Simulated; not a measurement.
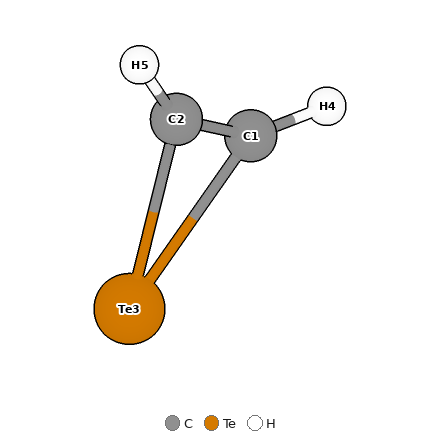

The system is C₂H₂Te (SMILES C1=C[Te]1) with the probe H2O; the picture shows it without the atoms that are moved over the map. The probe is moved over a plane parallel to the molecule's main plane, 3.10 Å above it. The first coordinate is: x of the probe's O atom; the second: y of the probe's O atom. Nothing is relaxed (molecule and probe rigid, the probe upright with O nearest the plane). The grid has 19 × 19 points; 190 points were computed and 171 follow by symmetry. All energies are given in cm⁻¹ relative to the lowest grid point. Level of theory: RHF/def2-SVPD.

Range: x of the probe's O atom from −2.97 to 2.97 Å; y of the probe's O atom from −2.97 to 2.97 Å.

### What landscape does the calculation give?

The lowest grid point is at x of the probe's O atom = 1.98 Å, y of the probe's O atom = −2.31 Å; the map holds 2 wells of about this depth. No other kind of well shows on this grid. The highest grid point, x of the probe's O atom = −1.65 Å, y of the probe's O atom = 0.00 Å, lies 4182 cm⁻¹ above the lowest. On the interpolated surface the easiest way out of the lowest well to a well of about the same depth near x of the probe's O atom = 1.98 Å, y of the probe's O atom = 2.31 Å passes a barrier of about 103 cm⁻¹. Fitted over the points near the minimum, the curvatures are about 0.018 and 0.038 eV/Å² along the soft and the stiff direction.

```csv
"y of the probe's O atom ↓, x of the probe's O atom →",−2.64,−1.98,−1.32,−0.66,0.00,0.66,1.32,1.98,2.64
2.97,779,856,818,644,397,181,60,45,106
2.31,1004,1210,1186,897,509,203,39,0,54
1.65,1415,1894,1902,1379,755,345,132,39,50
0.99,1997,2914,2952,2041,1096,583,315,135,79
0.33,2479,3789,3841,2574,1374,796,477,217,104
−0.33,2479,3789,3841,2574,1374,796,477,217,104
−0.99,1997,2914,2952,2041,1096,583,315,135,79
−1.65,1415,1894,1902,1379,755,345,132,39,50
−2.31,1004,1210,1186,897,509,203,39,0,54
−2.97,779,856,818,644,397,181,60,45,106
```

The table holds every second grid line.

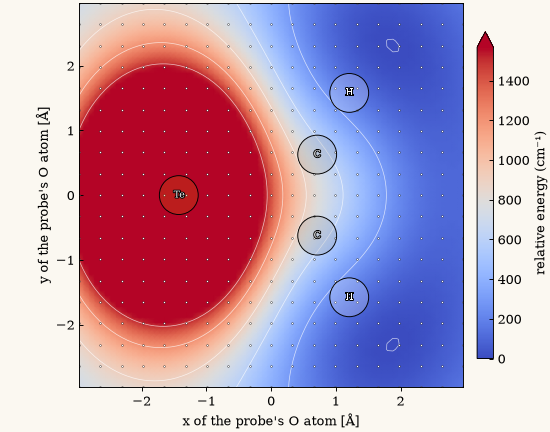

The picture shows a smooth colour map with a few white contour lines, dots at the grid points, labelled circles for the molecule's atoms, projected on the plane, one colour for all values above the top of the scale. Between grid points the surface is interpolated.

Each point was launched as `dft run input.yaml --threads 1 --pin off --max-ram 2560MiB --backend cpu --events-out ev --progress --plain --runs-dir out`. The whole map (190 points run) took 23 min on 1 thread of Arm Neoverse N1, on a shared host.
